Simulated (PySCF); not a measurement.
# Run report: C$_{3}$H$_{4}$F$_{3}$S (charge −1), NMR shielding calculation

The run: NMR shielding calculation of C$_{3}$H$_{4}$F$_{3}$S, charge −1. Method and program: GIAO PBE0/pcseg-1 NMR shielding, non-relativistic, gas phase (PySCF 2.14.0).

The run did not end well. The geometry comes from this level: GFN2-xTB.

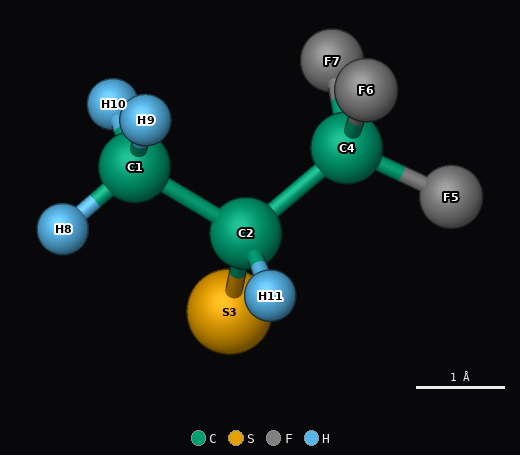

*The input geometry (ball-and-stick view, seen at a tilt; atoms are numbered from 1 in the order of the input).*

Bond lengths as drawn: C–C 1.51 to 1.53 Å, C–F 1.34 to 1.38 Å, C–H 1.09 to 1.10 Å and C–S 1.81 Å.

## Input file
```
{"job": {"kind": "nmr", "xc": "PBE0", "basis": "pcseg-1", "pop": true, "scf": {"conv": 1e-15, "max_cycle": 58}}, "charge": -1, "multiplicity": 1}
C      1.248813    -0.348407    -0.180587
C      0.109206     0.577258     0.240824
S      0.095661     2.118828    -0.701141
C     -1.205311    -0.143680     0.065275
F     -2.284766     0.544843     0.465528
F     -1.264574    -1.300780     0.823484
F     -1.462550    -0.567620    -1.180956
H      2.191280     0.172854    -0.033031
H      1.248717    -1.275127     0.398359
H      1.147628    -0.580696    -1.239350
H      0.181320     0.805198     1.315630
```

The first line tells a small driver script what to run in PySCF; the rest is the geometry in Å.

Run as:
```bash
OMP_NUM_THREADS=1 python <driver script> task.json out
```

## What the program printed
```
final grid: 101672 points
cycle   1  E = -813.6743713673  dE =  8.453e-01  |g| = 8.687e-01  |ddm| = 3.299e+00
cycle   2  E = -813.5427457517  dE =  1.316e-01  |g| = 1.243e+00  |ddm| = 2.348e+00
cycle   3  E = -813.8418239136  dE = -2.991e-01  |g| = 9.588e-02  |ddm| = 1.380e+00
cycle   4  E = -813.8437532364  dE = -1.929e-03  |g| = 4.428e-02  |ddm| = 1.625e-01
cycle   5  E = -813.8442222435  dE = -4.690e-04  |g| = 8.844e-03  |ddm| = 5.663e-02
cycle   6  E = -813.8442423322  dE = -2.009e-05  |g| = 2.309e-03  |ddm| = 1.792e-02
cycle   7  E = -813.8442436828  dE = -1.351e-06  |g| = 5.660e-04  |ddm| = 4.478e-03
cycle   8  E = -813.8442437548  dE = -7.197e-08  |g| = 1.587e-04  |ddm| = 8.115e-04
cycle   9  E = -813.8442437588  dE = -4.012e-09  |g| = 6.183e-05  |ddm| = 1.953e-04
cycle  10  E = -813.8442437595  dE = -6.519e-10  |g| = 1.270e-05  |ddm| = 6.120e-05
cycle  11  E = -813.8442437595  dE = -2.956e-11  |g| = 6.495e-06  |ddm| = 2.634e-05
cycle  12  E = -813.8442437595  dE = -7.731e-12  |g| = 1.047e-06  |ddm| = 1.118e-05
cycle  13  E = -813.8442437595  dE =  2.274e-12  |g| = 3.465e-07  |ddm| = 2.706e-06
cycle  14  E = -813.8442437595  dE = -3.183e-12  |g| = 1.268e-07  |ddm| = 4.419e-07
cycle  15  E = -813.8442437595  dE = -4.775e-12  |g| = 3.273e-08  |ddm| = 1.985e-07
cycle  16  E = -813.8442437595  dE =  2.956e-12  |g| = 1.198e-08  |ddm| = 3.786e-08
cycle  17  E = -813.8442437595  dE =  1.364e-12  |g| = 7.140e-09  |ddm| = 1.306e-08
cycle  18  E = -813.8442437595  dE =  6.821e-13  |g| = 6.472e-09  |ddm| = 7.936e-09
cycle  19  E = -813.8442437595  dE =  2.274e-13  |g| = 3.948e-09  |ddm| = 4.063e-09
cycle  20  E = -813.8442437595  dE = -1.137e-12  |g| = 3.455e-09  |ddm| = 3.416e-09
cycle  21  E = -813.8442437595  dE =  5.230e-12  |g| = 6.868e-09  |ddm| = 6.575e-09
cycle  22  E = -813.8442437595  dE = -4.320e-12  |g| = 6.653e-09  |ddm| = 1.253e-08
cycle  23  E = -813.8442437595  dE = -2.046e-12  |g| = 6.614e-09  |ddm| = 5.463e-09
cycle  24  E = -813.8442437595  dE = -2.046e-12  |g| = 2.400e-09  |ddm| = 6.084e-09
cycle  25  E = -813.8442437595  dE =  2.501e-12  |g| = 2.435e-09  |ddm| = 1.678e-09
cycle  26  E = -813.8442437595  dE =  6.821e-13  |g| = 2.690e-09  |ddm| = 9.644e-10
cycle  27  E = -813.8442437595  dE = -2.501e-12  |g| = 2.054e-09  |ddm| = 9.706e-10
cycle  28  E = -813.8442437595  dE =  2.956e-12  |g| = 1.514e-09  |ddm| = 6.899e-10
cycle  29  E = -813.8442437595  dE =  2.274e-13  |g| = 1.152e-09  |ddm| = 6.690e-10
cycle  30  E = -813.8442437595  dE = -6.139e-12  |g| = 1.359e-09  |ddm| = 9.826e-10
cycle  31  E = -813.8442437595  dE =  5.912e-12  |g| = 1.509e-09  |ddm| = 1.023e-09
cycle  32  E = -813.8442437595  dE = -4.320e-12  |g| = 1.552e-09  |ddm| = 1.129e-09
cycle  33  E = -813.8442437595  dE =  3.865e-12  |g| = 1.158e-09  |ddm| = 4.020e-10
cycle  34  E = -813.8442437595  dE = -1.137e-12  |g| = 6.965e-10  |ddm| = 4.362e-10
cycle  35  E = -813.8442437595  dE = -1.364e-12  |g| = 4.918e-10  |ddm| = 3.856e-10
cycle  36  E = -813.8442437595  dE =  3.183e-12  |g| = 5.488e-10  |ddm| = 2.656e-10
cycle  37  E = -813.8442437595  dE =  4.547e-13  |g| = 6.243e-10  |ddm| = 1.851e-10
cycle  38  E = -813.8442437595  dE = -5.002e-12  |g| = 6.208e-10  |ddm| = 1.688e-10
cycle  39  E = -813.8442437595  dE =  2.046e-12  |g| = 4.922e-10  |ddm| = 2.587e-10
cycle  40  E = -813.8442437595  dE = -2.046e-12  |g| = 3.726e-10  |ddm| = 2.591e-10
cycle  41  E = -813.8442437595  dE =  2.274e-12  |g| = 2.975e-10  |ddm| = 2.138e-10
cycle  42  E = -813.8442437595  dE = -1.592e-12  |g| = 3.439e-10  |ddm| = 1.482e-10
cycle  43  E = -813.8442437595  dE =  1.137e-12  |g| = 3.430e-10  |ddm| = 1.092e-10
cycle  44  E = -813.8442437595  dE =  4.547e-13  |g| = 2.705e-10  |ddm| = 1.093e-10
cycle  45  E = -813.8442437595  dE = -1.364e-12  |g| = 1.787e-10  |ddm| = 1.069e-10
cycle  46  E = -813.8442437595  dE = -2.274e-13  |g| = 1.314e-10  |ddm| = 9.615e-11
cycle  47  E = -813.8442437595  dE =  4.547e-12  |g| = 1.595e-10  |ddm| = 7.609e-11
cycle  48  E = -813.8442437595  dE = -1.592e-12  |g| = 1.827e-10  |ddm| = 6.058e-11
cycle  49  E = -813.8442437595  dE = -3.865e-12  |g| = 1.692e-10  |ddm| = 6.891e-11
cycle  50  E = -813.8442437595  dE =  1.819e-12  |g| = 1.237e-10  |ddm| = 6.546e-11
cycle  51  E = -813.8442437595  dE =  2.274e-13  |g| = 7.874e-11  |ddm| = 6.038e-11
cycle  52  E = -813.8442437595  dE =  1.364e-12  |g| = 7.407e-11  |ddm| = 4.703e-11
cycle  53  E = -813.8442437595  dE =  2.274e-13  |g| = 8.791e-11  |ddm| = 3.150e-11
cycle  54  E = -813.8442437595  dE =  1.137e-12  |g| = 8.893e-11  |ddm| = 2.633e-11
cycle  55  E = -813.8442437595  dE = -1.819e-12  |g| = 7.292e-11  |ddm| = 3.075e-11
cycle  56  E = -813.8442437595  dE =  4.547e-13  |g| = 4.966e-11  |ddm| = 3.355e-11
cycle  57  E = -813.8442437595  dE = -4.547e-13  |g| = 3.843e-11  |ddm| = 2.953e-11
cycle  58  E = -813.8442437595  dE = -3.183e-12  |g| = 4.360e-11  |ddm| = 2.106e-11
SCF not converged, last energy = -813.8442437595
```

## What the run reported

| quantity | value |
| --- | --- |
| outcome | not converged |
| total energy | −813.844244 hartree |
| HOMO | −0.18 eV |
| LUMO | 5.77 eV |
| hardware | 1 CPU thread, shared host |
| wall time | 24 s |
| peak memory | 0.59 GiB |

Some settings of this run were drawn to be unusual or wrong. The run did not converge. At least one of its steps failed, so the values that rest on that step are not results.

Hardware used: one thread of Arm Neoverse V1. The machine was shared with other jobs.
